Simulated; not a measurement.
## LuSe (Fm-3m): Grüneisen parameters

Aim: how the phonons of LuSe (Fm-3m) shift with volume, and the thermal expansion that follows.

Method: DFT PBEsol, scalar-relativistic, plane waves, PAW; PAW set soft_1.

### Step 1. Set-up

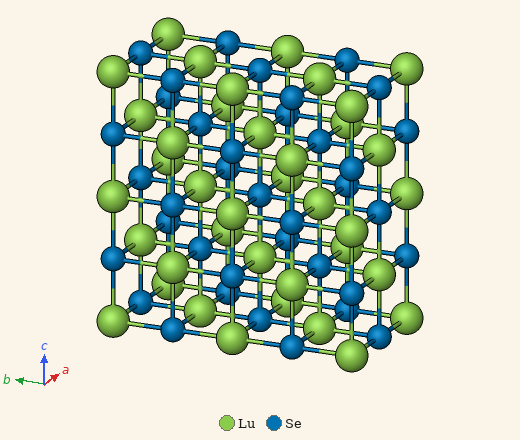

Start, viewed from a free direction; lutetium green, selenium blue. 1×2×2 cells are drawn. This picture shows the conventional cell, with its axes. Some periodic images of atoms are drawn too.

### Step 2. The dispersion

The cell comes from relaxations at this level that are not shown. Stability and thermal properties need the whole zone. Linear response on a 4×4×4 q mesh gives force constants as far as a supercell of that size would.

The input, input.yaml:

```yaml
crystal:
  lattice:
    - [0.0, 2.7754349891, 2.7754349891]
    - [2.7754349891, 0.0, 2.7754349891]
    - [2.7754349891, 2.7754349891, 0.0]
  atoms:
    - { symbol: Lu, position: [0.0, 0.0, 0.0] }
    - { symbol: Se, position: [0.5, 0.5, 0.5] }
kpoints:
  mp_grid: { grid: [16, 16, 16] }
hamiltonian:
  xc: pbesol
  pseudopotentials: { kind: paw, paw: { folder: soft_1 }, xc_functional: pbe }
scf:
  occupations: { method: methfessel_paxton, width: 0.2 }
output:
  eigenvalues: true
phonons:
  method: dfpt
  qmesh: [4, 4, 4]
  temperatures: { t_max: 1000, t_step: 50 }
  qpath:
    path:
      - [[0.0, 0.0, 0.0], [0.5, 0.0, 0.5], [0.625, 0.25, 0.625]]
      - [[0.375, 0.375, 0.75], [0.0, 0.0, 0.0], [0.5, 0.5, 0.5], [0.5, 0.25, 0.75], [0.5, 0.0, 0.5]]
    npoints: 10
```

Run with:

```
dft run input.yaml --threads 4 --pin off --max-ram 10240MiB --backend cpu --events-out ev --progress --plain --runs-dir out
```

Numbers of over 12 decimals in the logs are rounded to 6 here.

The log of the run:

```text
Engine: dft, x86_64-unknown-linux-gnu
Pseudopotentials: kind: paw
Pseudopotential: Lu, paw, valence charge 25, recommended cutoff 420 eV (normal), soft_1/Lu.paw
Pseudopotential: Se, paw, valence charge 16, recommended cutoff 420 eV (normal), soft_1/Se.paw
Functional definition: PBEsol
  exchange = pbesol_x
  correlation = pbesol_c
Crystal: 2 atoms, lattice volume = 42.759 Å³
Basis set: ecut = 420 eV, 869 PW (Γ), exchange–correlation on 54×54×54 points (8 copies of the dense FFT grid, shifted against one another)
Bands: 25, of which v1, the nominal top of the filled ones, is band 21 counted from 1 (20 counted from 0)
Symmetry: 48 space group operations
k-points: 145 of 4096
Non-local potential: Lu, projectors of the file, l = 0: 3, l = 1: 2, l = 2: 2, l = 3: 3
Non-local potential: Se, projectors of the file, l = 0: 2, l = 1: 2, l = 2: 3, l = 3: 1
PAW form: soft (Blöchl's): semilocal exchange-correlation on the pseudo side does not see the compensation charge
PAW frozen core: Lu, regenerated for the run's functional, and the local potential with it (the file was generated under x = pbe(κ = 0.804, μ = 0.219515), c = pbe(β = 0.066725))
PAW frozen core: Se, regenerated for the run's functional, and the local potential with it (the file was generated under x = pbe(κ = 0.804, μ = 0.219515), c = pbe(β = 0.066725))
PAW one-centre angular grid: Lu, 590 points (default); XC on 64 Gauss nodes
PAW one-centre angular grid: Se, 590 points (default); XC on 64 Gauss nodes
Initial density: superposition of atomic densities (chi_scale 0.1, normalization cell, long waves kept (reshape's long-wave potential 0.00 eV rms))
Initial wavefunctions: pseudopotential atomic-orbital guess
Functional: x = pbesol(κ = 0.804, μ = 0.123457), c = pbesol(β = 0.046)
SCF iter   1: F=—  HF=-20041.825094 eV  |F-HF|=—  |Δ(HF+E_count)|=         —  Δρ=9.72e-2  dr2=6.16e0  ethr=3.10e-3  ⟨swp⟩=5.5  Hψ=37639  notcnv=0
automatic band count: the SCF goes on with 29 bands, as 25 were too few: the levels above may hold too much charge
preconditioner: auto → Kerker (q_TF=auto, 2.709 Å⁻¹)  [metal: Δε(μ)=0.012 eV  Ē_g=17.653 eV  σ=0.200 eV  W_gap=0.05  n_scr=14 (ndim 8)  ℏωp=30.6 eV  f_vac=0.000  D(μ)=1.07/eV (n_scr^D=8)]
SCF iter   2: F=—  HF=-20040.312731 eV  |F-HF|=—  |Δ(HF+E_count)|=    1.51e0  S|Δr|=    0.00e0  Δρ=4.53e-2  dr2=1.41e0  ethr=3.10e-3  ⟨swp⟩=4.2  Hψ=11337  notcnv=0  defer=432
SCF iter   3: F=—  HF=-20039.886725 eV  |F-HF|=—  |Δ(HF+E_count)|=   4.26e-1  S|Δr|=    0.00e0  Δρ=3.06e-2  dr2=4.92e-1  ethr=3.10e-3  ⟨swp⟩=3.9  Hψ=9829  notcnv=0  defer=439
SCF iter   4: F=—  HF=-20039.526519 eV  |F-HF|=—  |Δ(HF+E_count)|=   3.60e-1  S|Δr|=    0.00e0  Δρ=9.33e-3  dr2=2.22e-2  ethr=1.20e-3  ⟨swp⟩=3.4  Hψ=11444  notcnv=0  defer=443
SCF iter   5: F=—  HF=-20039.557217 eV  |F-HF|=—  |Δ(HF+E_count)|=   3.07e-2  S|Δr|=    0.00e0  Δρ=4.03e-3  dr2=3.26e-3  ethr=5.43e-5  ⟨swp⟩=3.0  Hψ=11180  notcnv=0  defer=445
SCF iter   6: F=—  HF=-20039.554946 eV  |F-HF|=—  |Δ(HF+E_count)|=   2.27e-3  S|Δr|=    0.00e0  Δρ=6.43e-4  dr2=1.39e-4  ethr=7.94e-6  ⟨swp⟩=3.0  Hψ=9434  notcnv=0  defer=445
SCF iter   7: F=—  HF=-20039.555317 eV  |F-HF|=—  |Δ(HF+E_count)|=   3.70e-4  S|Δr|=    0.00e0  Δρ=2.84e-4  dr2=3.17e-5  ethr=3.40e-7  ⟨swp⟩=3.4  Hψ=9896  notcnv=0  defer=445
SCF iter   8: F=—  HF=-20039.555330 eV  |F-HF|=—  |Δ(HF+E_count)|=   1.30e-5  S|Δr|=    0.00e0  Δρ=9.00e-5  dr2=5.15e-6  ethr=7.72e-8  ⟨swp⟩=2.4  Hψ=6915  notcnv=0  defer=445
SCF iter   9: F=—  HF=-20039.555328 eV  |F-HF|=—  |Δ(HF+E_count)|=   1.67e-6  S|Δr|=    0.00e0  Δρ=1.75e-5  dr2=1.56e-7  ethr=1.26e-8  ⟨swp⟩=2.1  Hψ=6946  notcnv=0  defer=445
SCF iter  10: F=—  HF=-20039.555328 eV  |F-HF|=—  |Δ(HF+E_count)|=   7.77e-9  S|Δr|=    0.00e0  Δρ=3.22e-6  dr2=3.48e-9  ethr=3.80e-10  ⟨swp⟩=3.2  Hψ=9300  notcnv=0  defer=445
SCF iter  11: F=—  HF=-20039.555328 eV  |F-HF|=—  |Δ(HF+E_count)|=  9.57e-10  S|Δr|=    0.00e0  Δρ=1.01e-6  dr2=3.57e-10  ethr=8.50e-12  ⟨swp⟩=2.2  Hψ=6824  notcnv=0  defer=445
SCF iter  12: F=—  HF=-20039.555328 eV  |F-HF|=—  |Δ(HF+E_count)|=  1.46e-10  S|Δr|=    0.00e0  Δρ=1.21e-7  dr2=3.37e-12  ethr=1.00e-12  ⟨swp⟩=16.1  Hψ=39351  notcnv=0
SCF iter  13: F=—  HF=-20039.555328 eV  |F-HF|=—  |Δ(HF+E_count)|=  7.28e-12  S|Δr|=    0.00e0  Δρ=7.14e-8  dr2=1.58e-12  ethr=1.00e-12  ⟨swp⟩=7.9  Hψ=24268  notcnv=0
SCF iter  14: F=-20039.555328 eV  HF=-20039.555328 eV  |F-HF|=3.64e-12  |Δ(HF+E_count)|=  7.28e-12  S|Δr|=    0.00e0  Δρ=1.84e-8  dr2=7.81e-14  ethr=1.00e-12  ⟨swp⟩=7.2  Hψ=21937  notcnv=0
SCF 1 converged in 14 iterations: F = -20039.555328 eV  dr2 = 7.81e-14
  greatest PAW one-centre occupation: 1.000 electrons in one spin orbital (limit 2), on the Se atom at site 1 (counted from 0), in its partial waves of l = 2
phonons: the bands overlap, so this run is a metal and interpolates without the dipole-dipole term. If the crystal is really an insulator or semiconductor, its LO-TO splitting is missing
NSCF: frozen V_eff on 145 k-points
NSCF: frozen V_eff on 349 k-points
DFPT response loops at q = (0, 0, 0) (fractional): preconditioner auto → Kerker (q_TF=auto, 2.709 Å⁻¹) (partly filled bands, converged f_vac=0.000); β = 1.00, the filter's whole step (`scf.mixing.beta` (0.50) is not read by the response loops under this deck's `scf.mixing.preconditioner`; to damp them name `kerker` or `kerker_dos`, under which they read `scf.mixing.beta`, and type it under 1.00, their step now; both keys bind the ground state too); Broyden in place of MSR1
NSCF: frozen V_eff on 4352 k-points
DFPT response loops at q = (0, 0, 0.25) (fractional): mixed as the last ones told, above
NSCF: frozen V_eff on 2196 k-points
DFPT response loops at q = (0, 0, -0.5) (fractional): mixed as the last ones told, above
NSCF: frozen V_eff on 2320 k-points
DFPT response loops at q = (0, 0.25, 0.25) (fractional): mixed as the last ones told, above
NSCF: frozen V_eff on 8192 k-points
DFPT response loops at q = (0, 0.25, -0.5) (fractional): mixed as the last ones told, above
phonons.qmesh, q = [0.0000, 0.2500, -0.5000]: its response loops start from zero, take more passes and end by a threshold: the memory limit or budget leaves too little room for the subspace of the ground state's own states beside the solves, or none could be made (phonons.method)
NSCF: frozen V_eff on 4352 k-points
DFPT response loops at q = (0, 0.25, -0.25) (fractional): mixed as the last ones told, above
NSCF: frozen V_eff on 1242 k-points
DFPT response loops at q = (0, -0.5, -0.5) (fractional): mixed as the last ones told, above
NSCF: frozen V_eff on 2320 k-points
DFPT response loops at q = (0.25, -0.5, -0.25) (fractional): mixed as the last ones told, above
SCF converged after 14 iterations
Stability not checked: this state was not tested for a lower state beside it, because cold or Methfessel-Paxton smearing, or corrected tetrahedra, fill the levels in a way that the test cannot read (fill_not_monotonic; see scf.lower_state_search)
Free energy (F): -20039.555328 eV
Harris-Foulkes:  -20039.555328 eV  (|F-HF|=3.64e-12)
Internal energy: -20039.554423 eV  (E = F + TS)
E sigma→0 (E₀):  -20039.555102 eV
Entropy (-TS):   -0.000905 eV (-0.452 meV/atom)
Fermi energy:    16.060582 eV
--- Per-component energies (eV) ---
  E_band       = -266.074009
  E_kinetic    = 535.728636
  E_local      = -8843.707186  (includes V_loc(G=0)·N_el)
  E_nonlocal   = 331.550203
  E_hartree    = 3985.483980
  E_xc         = -294.066914
  E_vxc        = -346.704254  (∫ρ·V_xc dr)
  E_paw        = -9386.806820  (= ΣΔE_a)
  E_vpaw       = 86.091026  (= ΣTr[D̂ρ^β])
  E_aug_tail   = -0.000392  (compensation charges beyond the density's cutoff)
  E_ewald      = -6369.936267
  E_core_change = 2.200336  (= ΣΔE_core)
  E_smearing   = -0.000905  (= −TS)
  E_closure    = -0.000000  (closes the sum)
  Σ components = -20039.555328   (vs F -20039.555328, Δ=0.00e0)
--- Band table (eV; the first three rows and the last of 145) ---
  k-point 0: bands = [... 17 lower, 13.1454, 13.1454, 13.1454, 15.8050, 15.8050, 15.8050, 16.3918, 16.7389, ... 4 higher]
  k-point 1: bands = [... 17 lower, 12.7718, 12.9849, 12.9849, 15.8707, 15.8985, 15.8985, 16.7445, 16.9543, ... 4 higher]
  k-point 2: bands = [... 17 lower, 11.9940, 12.6070, 12.6070, 15.9294, 16.1347, 16.1347, 17.5364, 17.5364, ... 4 higher]
  k-point 144: bands = [... 17 lower, 10.4960, 10.4960, 10.5495, 17.0586, 17.0586, 17.7846, 19.6572, 19.9062, ... 4 higher]
--- Phonons (Γ-DFPT): 2 representative perturbations + reference (Σ response iterations 6) ---
  ASR residual: 4.776e-5 → 0.000e0 eV/Å²; symmetrization residual: 1.003e-5 eV/Å²
  ASR residual per site (eV/Å²): 4.78e-5 9.68e-6
  Γ frequencies (cm⁻¹): 0.00 0.00 0.00 191.71 191.71 191.71
--- Phonons (arbitrary-q DFPT): 8 irreducible q on the 4×4×4 mesh ---
  q = [0.0000, 0.0000, 0.0000] (star 1, of the zone-centre solve; hermiticity 2.73e-6, symmetrization 6.31e-12): -0.00 0.00 0.00 191.71 191.71 191.71
  q = [0.0000, 0.0000, 0.2500] (star 8, 2 solved perturbations on 2176 of 4096 k-point pairs; hermiticity 1.06e-6, symmetrization 2.90e-12): 64.53 64.53 75.96 187.20 187.20 187.72
  q = [0.0000, 0.0000, -0.5000] (star 4, 2 solved perturbations on 1098 of 4096 k-point pairs; hermiticity 1.94e-13, symmetrization 1.55e-12): 43.91 94.79 94.79 175.24 175.24 188.12
  q = [0.0000, 0.2500, 0.2500] (star 6, 4 solved perturbations in 3616 linear systems a pass and spin channel, the states on 1160 of 4096 k-point pairs; hermiticity 1.03e-6, symmetrization 3.80e-13): 36.99 36.99 86.59 181.73 190.12 190.12
  q = [0.0000, 0.2500, -0.5000] (star 24, 4 solved perturbations in 12544 linear systems a pass and spin channel, the states on 4096 of 4096 k-point pairs; hermiticity 6.57e-6, symmetrization 7.34e-13): 40.58 71.54 71.79 186.85 187.00 191.10
  q = [0.0000, 0.2500, -0.2500] (star 12, 4 solved perturbations in 6672 linear systems a pass and spin channel, the states on 2176 of 4096 k-point pairs; hermiticity 9.40e-7, symmetrization 1.36e-12): 44.31 74.55 90.56 177.42 184.65 187.67
  q = [0.0000, -0.5000, -0.5000] (star 3, 4 solved perturbations in 1940 linear systems a pass and spin channel, the states on 621 of 4096 k-point pairs; hermiticity 1.19e-6, symmetrization 2.11e-12): 28.16 44.10 44.10 192.19 192.19 196.78
  q = [0.2500, -0.5000, -0.2500] (star 6, 4 solved perturbations in 3498 linear systems a pass and spin channel, the states on 1160 of 4096 k-point pairs; hermiticity 1.24e-6, symmetrization 2.58e-12): 42.56 42.56 76.10 178.52 191.72 191.72
  sum rule: each row above includes the acoustic sum rule's correction from the zone centre's row sums; it moved no ω² by more than (0.27 cm⁻¹)²
  mesh force constants: q→R imaginary residual 5.97e-18; ASR residual 4.776e-5 → 0.000e0 eV/Å²; symmetrization residual 8.882e-15 eV/Å²
  interpolated dispersion: 62 rows × 6 modes
  density of states and harmonic sums: on the 20×20×20 q-mesh, interpolated from the force constants of a 4×4×4 supercell (no non-analytic term)
  largest difference from the sums on the solved wave vectors: F 1.39e-2 eV, S 1.79e-5 and C_V 4.01e-6 eV/K
  zero-point energy: 0.046228 eV/cell   skipped modes (ω ≤ 0): 3   left out of the sums: 6.25e-5 of the cell's modes: C_V's classical limit lies that fraction below 3 k_B per atom; for a crystal, a wire or a layer, F and S can be off by more, and a phonons.interpolated_qmesh denser along its periods is the remedy for the sampling
```

Wall time 19 min (4 threads of Intel Xeon 6975P-C (Granite Rapids), shared host); peak memory 7.1 GiB.

Numbers from this step:

* volume per atom: 21.38 Å³
* gap on the k-mesh: 0 eV
* sum-rule residual before enforcement: 4.78e-5 eV/Å²
* lowest frequency on the path: 0 cm⁻¹
* point group: m-3m
* highest frequency on the path or at a solved wavevector: 196.8 cm⁻¹
* mean frequency: 124.3 cm⁻¹
* Debye temperature (second moment): 260 K
* logarithmic mean frequency: 104.5 cm⁻¹
* highest optical mode at the zone centre (no LO-TO term): 191.7 cm⁻¹
* lowest optical zone-centre mode: 191.7 cm⁻¹
* lowest mode on the q mesh (acoustic modes at Γ apart): 28.16 cm⁻¹
* zero-point energy per atom: 23.11 meV
* heat capacity at 300 K: 24.04 J/(mol atoms K)
* vibrational entropy at 300 K: 42.63 J/(mol atoms K)
* edges of the widest gap between branches, on path and mesh: 94.8, 175.2 cm⁻¹

Frequencies (cm⁻¹) solved at each irreducible wavevector; negative means imaginary. Frequencies by wavevector, by row:

| q in reciprocal lattice units | star | mode 1 | mode 2 | mode 3 | mode 4 | mode 5 | mode 6 |
| --- | --- | --- | --- | --- | --- | --- | --- |
| 0 0 0 | 1 | 0 | 0 | 0 | 191.7 | 191.7 | 191.7 |
| 0 0 0.25 | 8 | 64.5 | 64.5 | 76 | 187.2 | 187.2 | 187.7 |
| 0 0 -0.5 | 4 | 43.9 | 94.8 | 94.8 | 175.2 | 175.2 | 188.1 |
| 0 0.25 0.25 | 6 | 37 | 37 | 86.6 | 181.7 | 190.1 | 190.1 |
| 0 0.25 -0.5 | 24 | 40.6 | 71.5 | 71.8 | 186.8 | 187 | 191.1 |
| 0 0.25 -0.25 | 12 | 44.3 | 74.5 | 90.6 | 177.4 | 184.7 | 187.7 |
| 0 -0.5 -0.5 | 3 | 28.2 | 44.1 | 44.1 | 192.2 | 192.2 | 196.8 |
| 0.25 -0.5 -0.25 | 6 | 42.6 | 42.6 | 76.1 | 178.5 | 191.7 | 191.7 |

Symmetry leaves 8 wavevectors to solve. The lowest mode among them, the acoustic zeros apart, lies at q = (0, -0.5, -0.5) and is real, 28.2 cm⁻¹.

### Step 3. Relaxing at another volume, volume ratio 0.97

The volume is scaled by 0.97 and held; symmetry leaves nothing to relax, so this is a single point. The modes can then be followed against volume.

input.yaml, the sections that differ from step 2:

```yaml
crystal:
  lattice:
    - [0.0, 2.7473983754, 2.7473983754]
    - [2.7473983754, 0.0, 2.7473983754]
    - [2.7473983754, 2.7473983754, 0.0]
  atoms:
    - { symbol: Lu, position: [0.0, 0.0, 0.0] }
    - { symbol: Se, position: [0.5, 0.5, 0.5] }
output:
  forces: true
  stress: true
  eigenvalues: true
# kpoints, hamiltonian, scf: as in step 2
# phonons: removed
```

The log of the run:

```text
[...]
Crystal: 2 atoms, lattice volume = 41.476 Å³
Basis set: ecut = 420 eV, 869 PW (Γ), exchange–correlation on 54×54×54 points (8 copies of the dense FFT grid, shifted against one another)
Bands: 25, of which v1, the nominal top of the filled ones, is band 21 counted from 1 (20 counted from 0)
Symmetry: 48 space group operations
[...]
k-points: 145 of 4096
[...]
k-point 0: bands = [... 17 lower, 13.7234, 13.7234, 13.7234, 16.2944, 16.2944, 16.2944, 17.1625, 17.2697, ... 4 higher]
  k-point 1: bands = [... 17 lower, 13.3409, 13.5499, 13.5499, 16.3766, 16.3924, 16.3924, 17.4993, 17.4993, ... 4 higher]
  k-point 2: bands = [... 17 lower, 12.5462, 13.1469, 13.1469, 16.4591, 16.6377, 16.6377, 18.1137, 18.1137, ... 4 higher]
  k-point 144: bands = [... 17 lower, 10.9960, 10.9960, 11.0782, 17.6139, 17.6139, 18.4256, 20.3585, 20.5650, ... 4 higher]
[key lines of the parts left out:]
SCF converged after 10 iterations
Free energy (F): -20039.543482 eV
Fermi energy:    16.582425 eV
P = ⅓ Tr σ = 3.0414 GPa (30.414 kbar)
```

Run time: 2.4 s. Hardware: 4 threads; peak memory 0.51 GiB; 8 s of CPU time.

Numbers from this step:

| Property | Result |
| --- | --- |
| pressure | 3.041 GPa |
| volume per atom | 20.74 Å³ |

The run ends at a pressure of 3.04 GPa.

### Step 4. Phonons at the other volume, volume ratio 0.97

The phonons are repeated at this volume on the same k and q meshes.

input.yaml: that of step 3 with these lines changed.

```diff
@@ -16,4 +16,11 @@
 output:
-  forces: true
-  stress: true
   eigenvalues: true
+phonons:
+  method: dfpt
+  qmesh: [4, 4, 4]
+  temperatures: { t_max: 1000, t_step: 50 }
+  qpath:
+    path:
+      - [[0.0, 0.0, 0.0], [0.5, 0.0, 0.5], [0.625, 0.25, 0.625]]
+      - [[0.375, 0.375, 0.75], [0.0, 0.0, 0.0], [0.5, 0.5, 0.5], [0.5, 0.25, 0.75], [0.5, 0.0, 0.5]]
+    npoints: 10
```

The log of the run:

```text
[...]
Crystal: 2 atoms, lattice volume = 41.476 Å³
Basis set: ecut = 420 eV, 869 PW (Γ), exchange–correlation on 54×54×54 points (8 copies of the dense FFT grid, shifted against one another)
Bands: 25, of which v1, the nominal top of the filled ones, is band 21 counted from 1 (20 counted from 0)
Symmetry: 48 space group operations
k-points: 145 of 4096
[...]
SCF iter   1: F=—  HF=-20041.786204 eV  |F-HF|=—  |Δ(HF+E_count)|=         —  Δρ=9.82e-2  dr2=6.04e0  ethr=3.10e-3  ⟨swp⟩=5.6  Hψ=38107  notcnv=0
[...]
SCF iter  13: F=-20039.543482 eV  HF=-20039.543482 eV  |F-HF|=3.64e-12  |Δ(HF+E_count)|=  3.27e-11  S|Δr|=    0.00e0  Δρ=4.18e-8  dr2=4.17e-13  ethr=1.00e-12  ⟨swp⟩=17.2  Hψ=37370  notcnv=0
SCF 1 converged in 13 iterations: F = -20039.543482 eV  dr2 = 4.17e-13
[...]
NSCF: frozen V_eff on 145 k-points
[...]
SCF converged after 13 iterations
[...]
Free energy (F): -20039.543482 eV
[...]
Internal energy: -20039.542696 eV  (E = F + TS)
E sigma→0 (E₀):  -20039.543286 eV
Entropy (-TS):   -0.000786 eV (-0.393 meV/atom)
Fermi energy:    16.582431 eV
[...]
--- Band table (eV; the first three rows and the last of 145) ---
  k-point 0: bands = [... 17 lower, 13.7234, 13.7234, 13.7234, 16.2944, 16.2944, 16.2944, 17.1625, 17.2697, ... 4 higher]
  k-point 1: bands = [... 17 lower, 13.3409, 13.5499, 13.5499, 16.3766, 16.3924, 16.3924, 17.4993, 17.4993, ... 4 higher]
  k-point 2: bands = [... 17 lower, 12.5463, 13.1469, 13.1469, 16.4591, 16.6377, 16.6377, 18.1137, 18.1137, ... 4 higher]
  k-point 144: bands = [... 17 lower, 10.9960, 10.9960, 11.0783, 17.6139, 17.6139, 18.4257, 20.3585, 20.5650, ... 4 higher]
[...]
ASR residual: 5.081e-5 → 0.000e0 eV/Å²; symmetrization residual: 9.032e-6 eV/Å²
  ASR residual per site (eV/Å²): 5.08e-5 8.28e-6
  Γ frequencies (cm⁻¹): 0.00 0.00 0.00 203.11 203.11 203.11
--- Phonons (arbitrary-q DFPT): 8 irreducible q on the 4×4×4 mesh ---
[...]
interpolated dispersion: 62 rows × 6 modes
[...]
```

The job ended after 19 min (4 threads; peak memory 6.8 GiB).

Numbers from this step:

```
sum-rule residual before enforcement                       : 5.08e-5 eV/Å²
highest frequency on the path or at a solved wavevector    : 209.4 cm⁻¹
mean frequency                                             : 131.8 cm⁻¹
Debye temperature (second moment)                          : 275 K
logarithmic mean frequency                                 : 110.9 cm⁻¹
highest optical mode at the zone centre (no LO-TO term)    : 203.1 cm⁻¹
lowest optical zone-centre mode                            : 203.1 cm⁻¹
lowest mode on the q mesh (acoustic modes at Γ apart)      : 28.76 cm⁻¹
zero-point energy per atom                                 : 24.51 meV
heat capacity at 300 K                                     : 23.93 J/(mol atoms K)
vibrational entropy at 300 K                               : 41.20 J/(mol atoms K)
edges of the widest gap between branches, on path and mesh : 101, 184.4 cm⁻¹
```

Frequencies (cm⁻¹) solved at each irreducible wavevector; negative means imaginary. Frequencies by wavevector, by row:

| q in reciprocal lattice units | star | mode 1 | mode 2 | mode 3 | mode 4 | mode 5 | mode 6 |
| --- | --- | --- | --- | --- | --- | --- | --- |
| 0 0 0 | 1 | 0 | 0 | 0 | 203.1 | 203.1 | 203.1 |
| 0 0 0.25 | 8 | 68.8 | 68.8 | 80.4 | 197.7 | 197.7 | 198.5 |
| 0 0 -0.5 | 4 | 55.2 | 101 | 101 | 184.4 | 184.4 | 197.4 |
| 0 0.25 0.25 | 6 | 37.4 | 37.4 | 94 | 191.2 | 202 | 202 |
| 0 0.25 -0.5 | 24 | 45.8 | 75.7 | 76 | 197.7 | 198.1 | 202.1 |
| 0 0.25 -0.25 | 12 | 44.7 | 82.4 | 97 | 186.6 | 193.9 | 200 |
| 0 -0.5 -0.5 | 3 | 28.8 | 44.9 | 44.9 | 204.2 | 204.2 | 209.4 |
| 0.25 -0.5 -0.25 | 6 | 43.2 | 43.2 | 83.5 | 187.8 | 204.2 | 204.2 |

The highest optical mode at the zone centre (no LO-TO term) is 203.1 cm⁻¹, +11.4 cm⁻¹ against the base run.

(Part 1 of 2 ends here.)

[Logs are printed without paths, hosts, clocks, repeated set-up lines and the standing remarks that a program may print on its own settings, such as how far it seeks lower states.]

[Hosts, paths, dates, database ids (printed as entryN), source tags and the programs' standing remarks are cut or masked in the printed files.]
